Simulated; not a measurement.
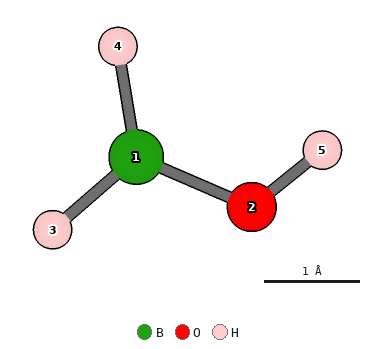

Figure 1. The input geometry (ball-and-stick view, seen on its broad side; atoms are numbered from 1 in the order of the input).

## BH₃O: single-point calculation

BH₃O, computed with wB97M-V/def2-TZVP, RKS.

Input file:
```yaml
basis:
  gaussian:
    orbitals: def2-TZVP
    ghost_atoms: [{symbol: C, position_ang: [1.451240, -0.639010, -1.923280]}, {symbol: C, position_ang: [1.172640, 0.451170, -2.321820]}, {symbol: H, position_ang: [1.694950, -1.596900, -1.570270]}, {symbol: H, position_ang: [0.926850, 1.410120, -2.670310]}]
crystal:
  periodic: [false, false, false]
  atoms:
    - {symbol: B, position_ang: [-0.651880, 0.212800, 1.667280]}
    - {symbol: O, position_ang: [-1.770910, -0.401080, 1.308120]}
    - {symbol: H, position_ang: [0.226150, 0.166150, 0.892730]}
    - {symbol: H, position_ang: [-0.538720, 0.774610, 2.700270]}
    - {symbol: H, position_ang: [-2.510310, -0.377850, 1.917280]}
hamiltonian:
  xc: {name: wB97M-V}
```

Run on 1 thread of Intel Xeon @ 2.70GHz, 189 GiB of memory available, shared host.

Launch command:
```bash
dft run input.yaml --threads 1 --pin off --max-ram 2610MiB --events-out events.jsonl --progress --plain --runs-dir runs
```

What the program printed:
```
Functional definition: wB97M-V
  name "wB97M-V"
  parameter omega = 0.3/bohr
  parameter cx = 0.15
  parameter cx01 = 1.007
  parameter cx10 = 0.259
  parameter css00 = 0.443
  parameter css04 = -1.437
  parameter css10 = -4.535
  parameter css20 = -3.390
  parameter css43 = 4.278
  parameter cos00 = 1.000
  parameter cos10 = 1.358
  parameter cos20 = 2.924
  parameter cos21 = -8.812
  parameter cos60 = -1.390
  parameter cos61 = 9.142
  parameter b = 6.0
  parameter c = 0.01
  gx(w, u) = 1 - cx + cx01*u + cx10*w
  gss(w, u) = css00 + css04*u^4 + css10*w + css20*w^2 + css43*w^4*u^3
  gos(w, u) = cos00 + cos10*w + (cos20 + cos21*u)*w^2 + (cos60 + cos61*u)*w^6
  exchange = spin_sum(e_x_unif_sr(omega)*gx(b97_w, b97_u_x)) + cx*exact_x_sr(omega) + exact_x_lr(omega)
  correlation = spin_sum(e_c_pw_mod_same_spin*gss(b97_w, b97_u_same))
      + integral(e_c_pw_mod_opposite_spin*gos(b97_w_opposite, b97_u_opposite)) + vv10(b, c)
834 factors; their error is unknown
256 factors; integrals over basis functions are off by at most 4.1e-5 eV
mean field evaluation 1: about -2770.0040 eV, gradient 4.2e1 eV
mean field evaluation 2: about -2769.5448 eV, gradient 4.7e1 eV
mean field evaluation 4: about -2772.9198 eV, gradient 7.9e-1 eV
mean field evaluation 8: about -2772.9220 eV, gradient 2.2e-1 eV
mean field -2772.92203324 eV, -101.9030051675 hartree, gradient 2.2e-5 eV, S^2 0.000000; 0 other end points of the search recorded, 0 dependent functions left out
reference -2772.92207569 eV, -101.9030067275 hartree; 8, 8 occupied and 146, 146 virtual orbitals, 834 factors
Total energy: -2772.92207569 eV, -101.9030067275 hartree
```

Results in brief:

```csv
quantity,value
outcome,converged
total energy,−101.903007 hartree
basis functions,154
SCF solution under orbital rotations,stable
wall time,6.3 s
peak memory,0.3 GiB
```
